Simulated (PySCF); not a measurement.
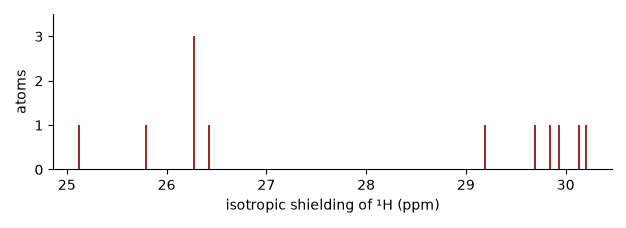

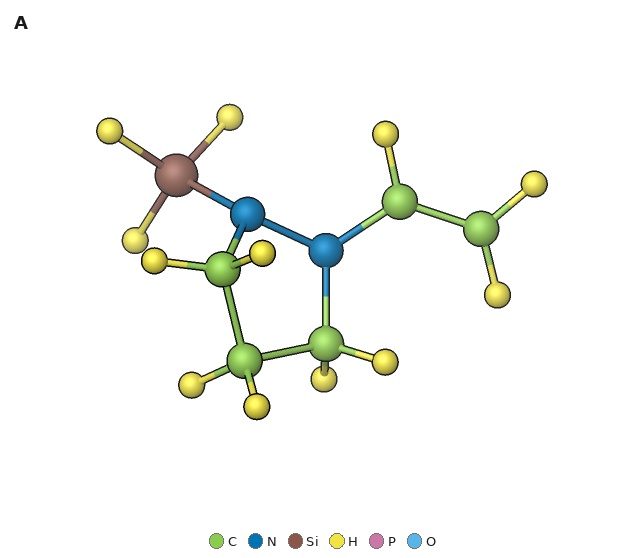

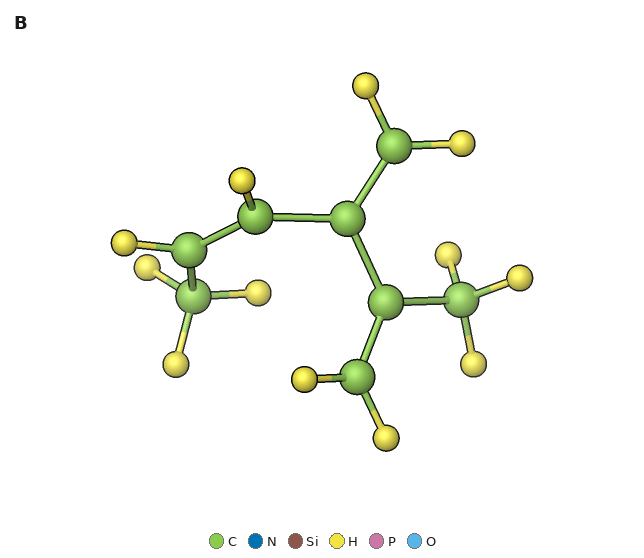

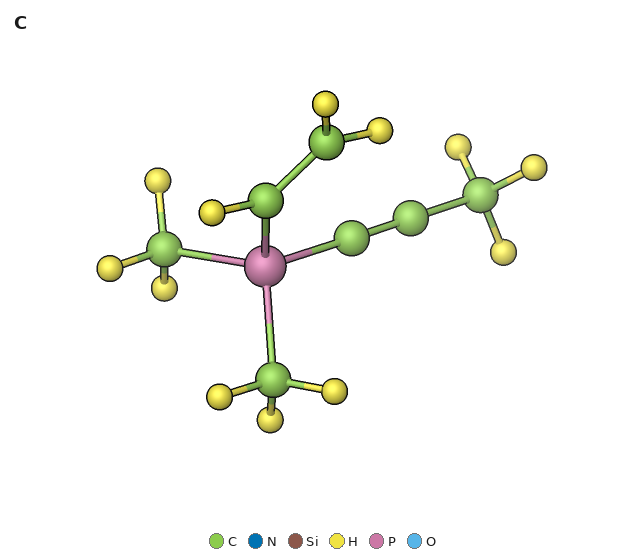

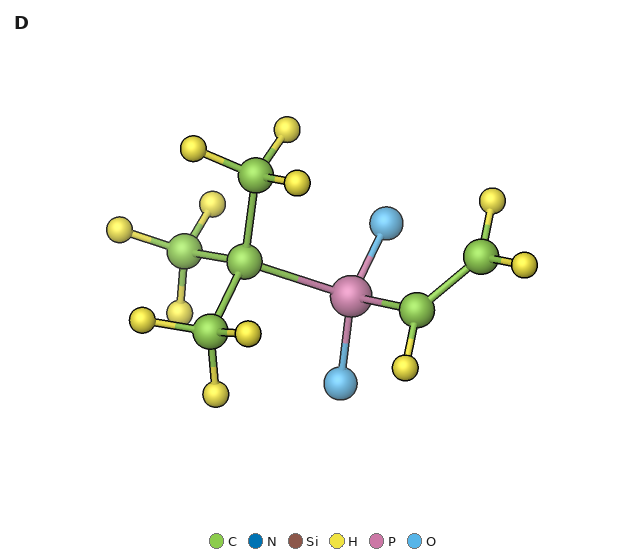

The sticks are computed shieldings of one of the molecules, for one fixed geometry (GFN2-xTB) with near-equal lines merged to their mean. Low shielding means a high chemical shift. Method: GIAO PBE0/pcSseg-1 NMR shielding, non-relativistic, gas phase (PySCF 2.14.0).

> Which molecule gives this pattern?

B, `C=C(C)C(=C)/C=C\C`. Its 12 H atoms give lines at 25.12, 25.80, 26.28 (3 atoms), 26.42, 29.20, 29.70, 29.85, 29.94, 30.13, 30.21 ppm.

The geometry is semi-empirical. Around P, Si such bond lengths and angles can be off by a tenth of an ångström or more and by several degrees, and values that hang on the shape move with them.

Time and hardware: 4 timed runs behind this (PBE0/pcSseg-1 NMR shielding; inputs of 20 to 21 atoms) took 2.1 to 2.5 min of wall time each, on one thread (processor not recorded).
